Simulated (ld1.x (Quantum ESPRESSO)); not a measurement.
Pseudopotential generation for Ce

System: cerium (Ce, Z = 58), core [Kr] 4d10 4f1, reference valence 5s2 5p6 5d1 6s2 6p0, valence charge 11.
Method: PAW potential, BLYP, scalar-relativistic, made with ld1.x (Quantum ESPRESSO) 7.5.

### Input
```
 &input
   title='Ce', zed=58., rel=1, dft='BLYP', iswitch=3,
   config='[Xe] 4f1 5d1 6s2 6p0',
   nld=3, rlderiv=4.70, eminld=-5.0, emaxld=5.0, deld=0.02
 /
 &inputp
   pseudotype=3, lpaw=.true., tm=.true., lloc=-1, rcloc=0.85,
   nlcc=.true., rcore=0.45,
   which_augfun='BESSEL', rmatch_augfun=0.55,
   file_pseudopw='Ce.UPF', file_wfcaegen='ae.wfc', file_wfcncgen='nc.wfc', file_beta='beta', file_chi='chi', file_wfcusgen='us.wfc'
 /
6
5S  1  0   2.00   0.00  0.55  0.70  0.0
6S  2  0   2.00   0.00  0.55  0.70  0.0
5P  2  1   6.00   0.00  2.30  2.60  0.0
6P  3  1   0.00   0.00  2.30  2.60  0.0
5D  3  2   1.00   0.00  3.45  4.35  0.0
5D  3  2   0.00   0.65  3.45  4.35  0.0
 &test
   configts(1)='5s2 5p6 5d1 6s2 6p0'
 /
```

Hardware: 1 CPU thread, shared host.

Run as:
```bash
ld1.x < Ce.in > Ce.out
```

### Output
```
     Program LD1 v.7.5
     --------------------------- All-electron run ----------------------------

     Ce
     scalar relativistic calculation

     atomic number is 58.00
     dft =BLYP   lsd =0 sic =0 latt =0  beta=0.20 tr2=1.0E-14
     Exchange-correlation= BLYP
                           (   1   3   1   3   0   0   0)
     mesh =1255 r(mesh) = 100.94310 a.u. xmin = -7.00 dx = 0.01250
     1 Ry =  13.60569312 eV, c = 137.03599908

     n l     nl                  e(Ry)          e(Ha)          e(eV)
     1 0     1S 1( 2.00)     -2960.2597     -1480.1298    -40276.3850
     2 0     2S 1( 2.00)      -473.9672      -236.9836     -6448.6523
     2 1     2P 1( 6.00)      -424.4985      -212.2492     -5775.5962
     3 0     3S 1( 2.00)      -102.0282       -51.0141     -1388.1640
     3 1     3P 1( 6.00)       -86.2992       -43.1496     -1174.1605
     4 0     4S 1( 2.00)       -20.6185       -10.3092      -280.5288
     4 1     4P 1( 6.00)       -15.4843        -7.7422      -210.6752
     3 2     3D 1(10.00)       -63.9524       -31.9762      -870.1163
     5 0     5S 1( 2.00)        -2.9666        -1.4833       -40.3625
     5 1     5P 1( 6.00)        -1.6880        -0.8440       -22.9662
     4 2     4D 1(10.00)        -8.0979        -4.0490      -110.1778
     4 3     4F 1( 1.00)        -0.3786        -0.1893        -5.1509
     5 2     5D 1( 1.00)        -0.2110        -0.1055        -2.8710
     6 0     6S 1( 2.00)        -0.2638        -0.1319        -3.5897
     6 1     6P 1( 0.00)        -0.0882        -0.0441        -1.1995

     final scf error:  9.7E-15 reached in  37 iterations

     Etot =  -17722.413588 Ry,   -8861.206794 Ha, -241125.720673 eV

     Ekin =   18785.749501 Ry,    9392.874750 Ha,  255593.142792 eV
     Encl =  -42928.656852 Ry,  -21464.328426 Ha, -584074.131308 eV
     Eh   =    6840.375810 Ry,    3420.187905 Ha,   93068.054119 eV
     Exc  =    -419.882047 Ry,    -209.941023 Ha,   -5712.786275 eV

     normalization and overlap integrals

     s(1S/1S) =  1.000000  <r> =   0.0246  <r2> =    0.0008  r(max) =   0.0158
     s(2S/2S) =  1.000000  <r> =   0.1052  <r2> =    0.0131  r(max) =   0.0887
     s(2P/2P) =  1.000000  <r> =   0.0924  <r2> =    0.0104  r(max) =   0.0717
     s(3S/3S) =  1.000000  <r> =   0.2787  <r2> =    0.0887  r(max) =   0.2534
     s(3P/3P) =  1.000000  <r> =   0.2767  <r2> =    0.0888  r(max) =   0.2502
     s(4S/4S) =  1.000000  <r> =   0.6373  <r2> =    0.4582  r(max) =   0.5928
     s(4P/4P) =  1.000000  <r> =   0.6749  <r2> =    0.5177  r(max) =   0.6154
     s(3D/3D) =  1.000000  <r> =   0.2536  <r2> =    0.0758  r(max) =   0.2049
     s(5S/5S) =  1.000000  <r> =   1.5163  <r2> =    2.5837  r(max) =   1.3697
     s(5P/5P) =  1.000000  <r> =   1.7613  <r2> =    3.5187  r(max) =   1.5520
     s(4D/4D) =  1.000000  <r> =   0.7445  <r2> =    0.6427  r(max) =   0.6551
     s(4F/4F) =  1.000000  <r> =   1.1062  <r2> =    1.6321  r(max) =   0.7061
     s(5D/5D) =  1.000000  <r> =   2.9636  <r2> =   10.6471  r(max) =   2.1751
     s(6S/6S) =  1.000000  <r> =   4.3452  <r2> =   21.4439  r(max) =   3.7231
     s(6P/6P) =  1.000000  <r> =   6.0921  <r2> =   42.8975  r(max) =   4.9632

     ------------------------ End of All-electron run ------------------------

     --------------------- Generating PAW atomic setup --------------------

      Generating local potential from pseudized AE potential:
      Matching radius rcloc =   0.8500

      Local pseudo, rcloc= 0.852 Estimated cut-off energy=    33.80 Ry

      Computing core charge for nlcc:

       r > 0.45 : true rho core
       r < 0.45 : rho core = a sin(br)/r    a=  70.36  b=   4.27

      Integrated core pseudo-charge :  23.89
      Wfc-us  5S rcutus= 0.697  Estimated cut-off energy=   140.20 Ry
      Wfc-us  6S rcutus= 0.697  Estimated cut-off energy=   147.31 Ry
      Wfc-us  5P rcutus= 2.624  Estimated cut-off energy=    12.31 Ry
      Wfc-us  6P rcutus= 2.624  Estimated cut-off energy=    22.36 Ry
      Wfc-us  5D rcutus= 4.326  Estimated cut-off energy=     6.31 Ry
      Wfc-us  5D rcutus= 4.326  Estimated cut-off energy=     5.56 Ry

     Required augmentation: BESSEL   radius:    0.550000
     Suggested rho cutoff for augmentation: 320.18 Ry

     Estimated PAW energy = -472.881320 Ryd

     The PAW screened D coefficients
     5.79559     1.83168     0.00000     0.00000     0.00000     0.00000
     1.83168     0.57908     0.00000     0.00000     0.00000     0.00000
     0.00000     0.00000     2.85179     1.71687     0.00000     0.00000
     0.00000     0.00000     1.71687     0.86492     0.00000     0.00000
     0.00000     0.00000     0.00000     0.00000    -0.10363    -0.00066
     0.00000     0.00000     0.00000     0.00000    -0.00066     0.12287

     The PAW descreened D coefficients (US)
     1.13333     0.34826     0.00000     0.00000     0.00000     0.00000
     0.34826     0.11345     0.00000     0.00000     0.00000     0.00000
     0.00000     0.00000     0.42923    -6.50889     0.00000     0.00000
     0.00000     0.00000    -6.50889    -4.28867     0.00000     0.00000
     0.00000     0.00000     0.00000     0.00000    26.60496    18.95984
     0.00000     0.00000     0.00000     0.00000    18.95984     9.69334

     ------------------- End of pseudopotential generation -------------------

     --------------------------- All-electron run ----------------------------

     Ce
     scalar relativistic calculation

     atomic number is 58.00
     dft = SLA  LYP  B88  BLYP   lsd =0 sic =0 latt =0  beta=0.20 tr2=1.0E-14
     Exchange-correlation=  SLA  LYP  B88  BLYP
                           (   1   3   1   3   0   0   0)
     mesh =1255 r(mesh) = 100.94310 a.u. xmin = -7.00 dx = 0.01250
     1 Ry =  13.60569312 eV, c = 137.03599908

     n l     nl                  e(Ry)          e(Ha)          e(eV)
     1 0     1S 1( 2.00)     -2960.2597     -1480.1298    -40276.3850
     2 0     2S 1( 2.00)      -473.9672      -236.9836     -6448.6523
     2 1     2P 1( 6.00)      -424.4985      -212.2492     -5775.5962
     3 0     3S 1( 2.00)      -102.0282       -51.0141     -1388.1640
     3 1     3P 1( 6.00)       -86.2992       -43.1496     -1174.1605
     4 0     4S 1( 2.00)       -20.6185       -10.3092      -280.5288
     4 1     4P 1( 6.00)       -15.4843        -7.7422      -210.6752
     3 2     3D 1(10.00)       -63.9524       -31.9762      -870.1163
     5 0     5S 1( 2.00)        -2.9666        -1.4833       -40.3625
     5 1     5P 1( 6.00)        -1.6880        -0.8440       -22.9662
     4 2     4D 1(10.00)        -8.0979        -4.0490      -110.1778
     4 3     4F 1( 1.00)        -0.3786        -0.1893        -5.1509
     5 2     5D 1( 1.00)        -0.2110        -0.1055        -2.8710
     6 0     6S 1( 2.00)        -0.2638        -0.1319        -3.5897
     6 1     6P 1( 0.00)        -0.0882        -0.0441        -1.1995

     final scf error:  9.7E-15 reached in  37 iterations

     Etot =  -17722.413588 Ry,   -8861.206794 Ha, -241125.720673 eV

     Ekin =   18785.749501 Ry,    9392.874750 Ha,  255593.142792 eV
     Encl =  -42928.656852 Ry,  -21464.328426 Ha, -584074.131308 eV
     Eh   =    6840.375810 Ry,    3420.187905 Ha,   93068.054119 eV
     Exc  =    -419.882047 Ry,    -209.941023 Ha,   -5712.786275 eV

     normalization and overlap integrals

     s(1S/1S) =  1.000000  <r> =   0.0246  <r2> =    0.0008  r(max) =   0.0158
     s(2S/2S) =  1.000000  <r> =   0.1052  <r2> =    0.0131  r(max) =   0.0887
     s(2P/2P) =  1.000000  <r> =   0.0924  <r2> =    0.0104  r(max) =   0.0717
     s(3S/3S) =  1.000000  <r> =   0.2787  <r2> =    0.0887  r(max) =   0.2534
     s(3P/3P) =  1.000000  <r> =   0.2767  <r2> =    0.0888  r(max) =   0.2502
     s(4S/4S) =  1.000000  <r> =   0.6373  <r2> =    0.4582  r(max) =   0.5928
     s(4P/4P) =  1.000000  <r> =   0.6749  <r2> =    0.5177  r(max) =   0.6154
     s(3D/3D) =  1.000000  <r> =   0.2536  <r2> =    0.0758  r(max) =   0.2049
     s(5S/5S) =  1.000000  <r> =   1.5163  <r2> =    2.5837  r(max) =   1.3697
     s(5P/5P) =  1.000000  <r> =   1.7613  <r2> =    3.5187  r(max) =   1.5520
     s(4D/4D) =  1.000000  <r> =   0.7445  <r2> =    0.6427  r(max) =   0.6551
     s(4F/4F) =  1.000000  <r> =   1.1062  <r2> =    1.6321  r(max) =   0.7061
     s(5D/5D) =  1.000000  <r> =   2.9636  <r2> =   10.6471  r(max) =   2.1751
     s(6S/6S) =  1.000000  <r> =   4.3452  <r2> =   21.4439  r(max) =   3.7231
     s(6P/6P) =  1.000000  <r> =   6.0921  <r2> =   42.8975  r(max) =   4.9632

     ------------------------ End of All-electron run ------------------------

     Computing logarithmic derivative in   4.69185

       Warning: n=1, l=0 expected 0 nodes, found 1
       Setting wfc to zero for this iteration
       (This warning will only be printed once per wavefunction)

       Zero norm: self consistency problem; state:  1 (l=  0, j=0.0)

       Warning: n=2, l=0 expected 1 nodes, found 2
       Setting wfc to zero for this iteration
       (This warning will only be printed once per wavefunction)

       Zero norm: self consistency problem; state:  4 (l=  0, j=0.0)
       Zero norm: self consistency problem; state:  1 (l=  0, j=0.0)

       Warning: n=2, l=1 expected 0 nodes, found 1
       Setting wfc to zero for this iteration
       (This warning will only be printed once per wavefunction)

       Warning: n=3, l=2 expected 0 nodes, found 1
       Setting wfc to zero for this iteration
       (This warning will only be printed once per wavefunction)

       Zero norm: self consistency problem; state:  3 (l=  2, j=0.0)
       Zero norm: self consistency problem; state:  4 (l=  0, j=0.0)

 %%%%%%%%%%%%%%%%%%%%%%%%%%%%%%%%%%%%%%%%%%%%%%%%%%%%%%%%%%%%%%%%%%%%%%%%%%%%%%
     Error in routine new_paw_hamiltonian (1):
     negative rho
 %%%%%%%%%%%%%%%%%%%%%%%%%%%%%%%%%%%%%%%%%%%%%%%%%%%%%%%%%%%%%%%%%%%%%%%%%%%%%%

     stopping ...
```

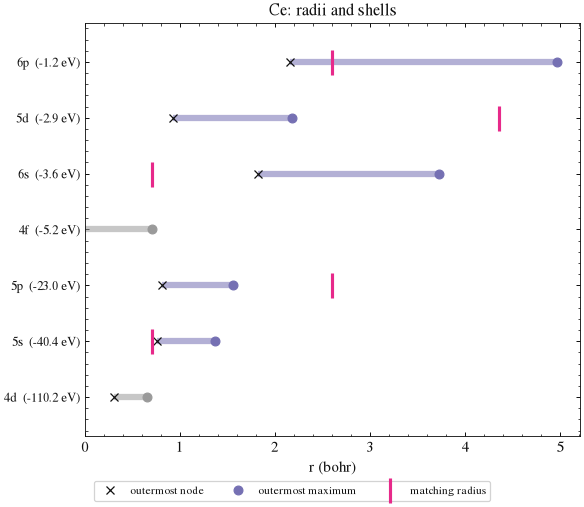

Fig. 1: Outer shells of the all-electron reference atom: each bar runs from the outermost node (or the nucleus) to the outermost maximum of u(r); the tick is the radius chosen for the pseudo-wave. Shells without a tick have no pseudo-wave of their own. Levels, nodes and maxima are from ld1.x, scalar-relativistic.

- Radii against the shells: 5s: 0.70 bohr, inside the outermost node; 5p: 2.60 bohr, outside the maximum; 6s: 0.70 bohr, inside the outermost node; 5d: 4.35 bohr, outside the maximum; 6p: 2.60 bohr, between node and maximum.

### Outcome

- outcome: ended with an error
- wall time: 1.1 s

### Diagnosis

The generator stopped with the message “new_paw_hamiltonian: negative rho”. In words: the spherical valence density built from the smooth waves and the augmentation charge turned negative at some radius. The 5s radius (0.700 bohr) lies inside the outermost all-electron node (0.753 bohr). The open f shell is frozen into the core, so the potential fits one valence alone and carries no f magnetism.
